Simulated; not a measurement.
# Run report: AlN, single-point calculation

System: AlN (2 atoms in the cell).
Method: DFT, PBE, PAW with the program's default frozen-core files, scalar-relativistic, no spin polarisation.

Its volume is 0.62 times that of the source entry. It belongs to a series of runs on one base structure; here: volume scaled by 0.62, to set the pressure. Figures and captions count atoms from 1; the log counts them from 0 in places.

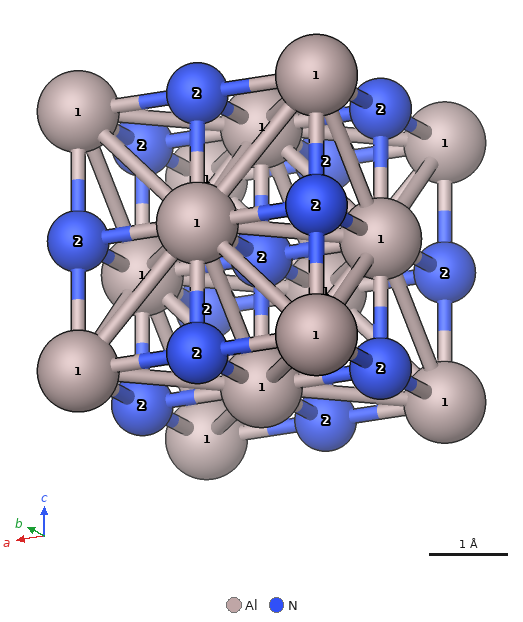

Figure 1. The input geometry (ball-and-stick view of the cell 4 times as large as that of the calculation, set on its symmetry axes, seen at an oblique angle; atoms are numbered from 1 in the order of the input). Near neighbours in the crystal (not all of them lie inside the picture): Al has 12 Al at 2.45 Å and 6 N at 1.74 Å; N has 6 Al at 1.74 Å.

### Input file
```yaml
crystal:
  lattice:
    - [0.0, 1.7354859776, 1.7354859776]
    - [1.7354859776, 0.0, 1.7354859776]
    - [1.7354859776, 1.7354859776, 0.0]
  atoms:
    - { symbol: Al, position: [0.0, 0.0, 0.0] }
    - { symbol: "N", position: [0.5, 0.5, 0.5] }
kpoints:
  mp_grid: { grid: [18, 18, 18] }
scf:
  occupations: { method: fermi_dirac, width: 0.1 }
hamiltonian:
  xc: pbe
  pseudopotentials: { kind: paw }
output:
  forces: true
  stress: true
  eigenvalues: true
```

Launch command:
```bash
dft run input.yaml --threads 1 --pin off --max-ram 3584MiB --backend cpu --events-out ev --progress --plain --runs-dir out
```

### Log
```
Engine: dft, x86_64-unknown-linux-gnu
Pseudopotentials: kind: paw
Pseudopotential: Al, paw, valence charge 3, recommended cutoff 420 eV (normal), Al.paw
Pseudopotential: N, paw, valence charge 5, recommended cutoff 420 eV (normal), N.paw
Functional definition: PBE
  parameter kappa = 0.804
  parameter beta = 0.06672455060314922
  exchange = pbe_x(kappa = kappa, mu = beta*pi^2/3)
  correlation = pbe_c(beta = beta)
Crystal: 2 atoms, lattice volume = 10.454 Å³
Basis set: ecut = 420 eV, 181 PW (Γ), exchange–correlation on 36×36×36 points (8 copies of the dense FFT grid, shifted against one another)
Bands: 8, of which v1, the nominal top of the filled ones, is band 4 counted from 1 (3 counted from 0)
Symmetry: 48 space group operations
Space group: Fm-3m (ITA 225), of the structure as read, at distance tolerance 2.2e-5 Å
k-points: 195 of 5832
Non-local potential: Al, projectors of the file, l = 0: 2, l = 1: 2, l = 2: 1
Non-local potential: N, projectors of the file, l = 0: 2, l = 1: 2, l = 2: 1
PAW form: soft (Blöchl's): semilocal exchange-correlation on the pseudo side does not see the compensation charge
PAW one-centre angular grid: Al, 110 points (default); XC on 64 Gauss nodes
PAW one-centre angular grid: N, 110 points (default); XC on 64 Gauss nodes
Initial density: superposition of atomic densities (neutral atoms: chi_scale 0, normalization atom), corrected by the library's trained network
Initial wavefunctions: pseudopotential atomic-orbital guess
Functional: x = pbe(κ = 0.804, μ = 0.2195149727645171), c = pbe(β = 0.06672455060314922)
SCF iter   1: F=—  HF=-919.871626 eV  |F-HF|=—  |Δ(HF+E_count)|=         —  Δρ=4.32e-2  dr2=1.61e-1  ethr=1.77e-3  ⟨swp⟩=5.5  Hψ=11533  notcnv=0
preconditioner: auto → none  [insulator: Δε(μ)=3.509 eV  Ē_g=23.108 eV  σ=0.100 eV  W_gap=1.00  n_scr=0 (ndim 8)  ℏωp=32.5 eV  f_vac=0.000  D(μ)=0.00/eV (n_scr^D=0)  ε∞_Penn≈3.0]
SCF iter   2: F=—  HF=-919.809822 eV  |F-HF|=—  |Δ(HF+E_count)|=   6.18e-2  Δρ=8.87e-3  dr2=3.25e-3  ethr=1.77e-3  ⟨swp⟩=2.9  Hψ=4282  notcnv=0
SCF iter   3: F=—  HF=-919.808400 eV  |F-HF|=—  |Δ(HF+E_count)|=   1.42e-3  Δρ=4.06e-3  dr2=7.53e-4  ethr=4.06e-5  ⟨swp⟩=1.4  Hψ=1709  notcnv=0
SCF iter   4: F=—  HF=-919.808030 eV  |F-HF|=—  |Δ(HF+E_count)|=   3.70e-4  Δρ=1.07e-4  dr2=3.02e-7  ethr=9.42e-6  ⟨swp⟩=2.1  Hψ=2256  notcnv=0
SCF iter   5: F=—  HF=-919.807980 eV  |F-HF|=—  |Δ(HF+E_count)|=   5.02e-5  Δρ=2.72e-5  dr2=1.49e-8  ethr=3.77e-9  ⟨swp⟩=2.3  Hψ=2513  notcnv=0
SCF iter   6: F=-919.807980 eV  HF=-919.807980 eV  |F-HF|=2.25e-11  |Δ(HF+E_count)|=   1.10e-8  Δρ=2.72e-6  dr2=2.89e-10  ethr=1.87e-10  ⟨swp⟩=3.7  Hψ=8562  notcnv=0
SCF 1 converged in 6 iterations: F = -919.807980 eV  dr2 = 2.89e-10
  greatest PAW one-centre occupation: 0.833 electrons in one spin orbital (limit 2), on the N atom at site 1 (counted from 0), in its partial waves of l = 0
SCF converged after 6 iterations
Free energy (F): -919.807980 eV
Harris-Foulkes:  -919.807980 eV  (|F-HF|=2.25e-11)
Internal energy: -919.807980 eV  (E = F + TS)
E sigma→0 (E₀):  -919.807980 eV
Fermi energy:    21.318523 eV
--- Per-component energies (eV) ---
  E_band       = 86.457173
  E_kinetic    = 192.130398
  E_local      = -123.763710  (includes V_loc(G=0)·N_el)
  E_nonlocal   = 60.890623
  E_hartree    = 52.020601
  E_xc         = -110.632592
  E_vxc        = -119.413984  (∫ρ·V_xc dr)
  E_paw        = -599.288302  (= ΣΔE_a)
  E_vpaw       = -27.427277  (= ΣTr[D̂ρ^β])
  E_aug_tail   = 0.000109  (compensation charges beyond the density's cutoff)
  E_ewald      = -391.165106
  E_smearing   = -0.000000  (= −TS)
  E_closure    = -0.000000  (closes the sum)
  Σ components = -919.807980   (vs F -919.807980, Δ=0.00e0)
--- Forces (eV/Å), atoms counted from 1 ---
  atom   1  Al    -0.00000000     0.00000000     0.00000000
  atom   2  N      0.00000000    -0.00000000    -0.00000000
  max |Σ_I F_I| component: 4.08e-30 eV/Å
--- Stress (GPa, compression-positive) ---
      302.209828       0.000000      -0.000000
       -0.000000     302.209828      -0.000000
        0.000000      -0.000000     302.209828
  P = ⅓ Tr σ = 302.2098 GPa (3022.098 kbar)
--- Band table (eV; the first three rows and the last of 195) ---
  k-point 0: bands = ["-3.1334", "19.2648", "19.2648", "19.2648", "32.6541", "32.6541", "32.6541", "33.1236"]
  k-point 1: bands = ["-3.0394", "18.8751", "19.1769", "19.1769", "32.2206", "32.8323", "32.8323", "33.3167"]
  k-point 2: bands = ["-2.7591", "17.8050", "18.9336", "18.9336", "31.3336", "33.3203", "33.3203", "33.8969"]
  k-point 194: bands = ["4.2094", "10.1358", "11.1253", "13.9011", "30.9902", "32.9521", "33.7891", "38.3791"]
```

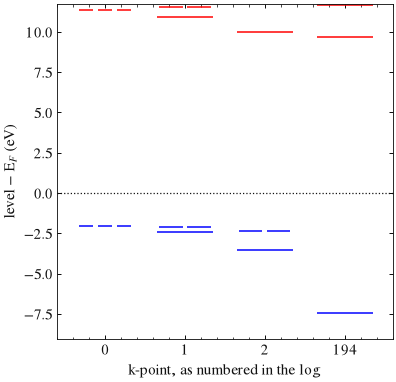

Figure 2. Kohn–Sham levels near the Fermi level (dotted) at the few k-points that the log prints; levels within 0.02 eV of each other stand side by side. Among these points the highest filled and lowest empty levels are 11.73 eV apart; the gap on the full mesh, 3.98 eV, has an edge at a point that isn't printed.

### Key numbers

- outcome: converged
- space group (tolerance 0.01 Å): Fm-3m (225)
- electrons treated: 8
- free energy: −919.8080 eV
- Fermi energy: 21.319 eV
- gap on the k-point mesh: 3.98 eV
- pressure: 302.21 GPa
- largest force (length of the vector): under 0.001 eV/Å
- hardware: 1 thread of Intel Xeon (Sapphire Rapids), 64 GiB of memory available, shared host
- wall time: 1.4 s
- peak memory: 0.33 GiB

### Notes

The cell is under a pressure of 302 GPa at this level, so it is not at its equilibrium volume.
